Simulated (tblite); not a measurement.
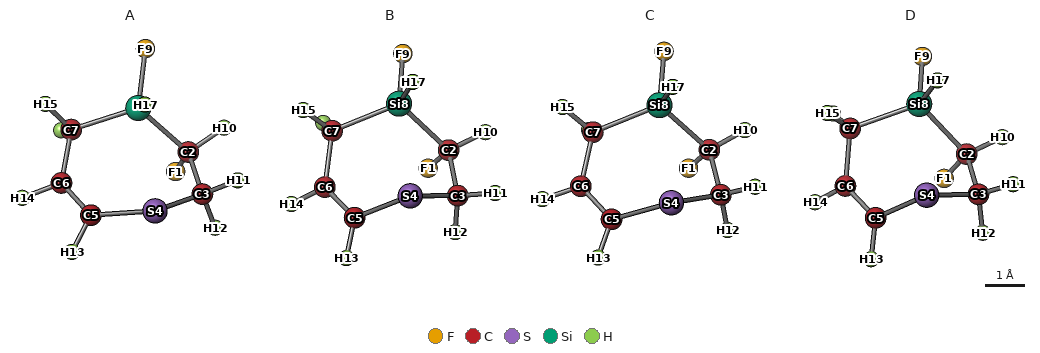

4 geometries from one relaxation of C5H8F2SSi, in shuffled order. Style: ball-and-stick. Shown at a tilt.

The calculation used GFN2-xTB geometry optimisation, gas phase in tblite. 

**Put them in the order of the run, from the start to the converged end.**

A, C, B, D. They are steps 0, 18, 58, 104, at +71.0 kJ/mol, +10.3 kJ/mol, +2.03 kJ/mol relative to the last. The largest moves after the best rigid fit, 0.73 Å, are those of H atoms. Largest moves by element: H 0.73 Å, S 0.49 Å, F 0.38 Å, C 0.29 Å, Si 0.12 Å. Among the contacts that change: S–Si 3.077 → 2.851 Å, F–Si 1.703 → 1.627 Å, C–Si 1.860 → 1.925 Å, C–Si 1.857 → 1.904 Å. Bond angles that change, for instance: C–S–C 114.8° → 98.8°, C–Si–H 108.2° → 120.3°, S–C–C 132.9° → 122.1°. Groups turn about C–S by about 35°, C–Si by about 35°, C–C by about 25°. After 104 geometry steps the energy has fallen by 71.0 kJ/mol.

Cost: the GFN2-xTB geometry optimisation behind this (17 atoms in its input) took 1.6 s on one thread of Arm Neoverse N1, with a peak memory of 0.18 GiB. The host was shared with other jobs, which can slow a run.
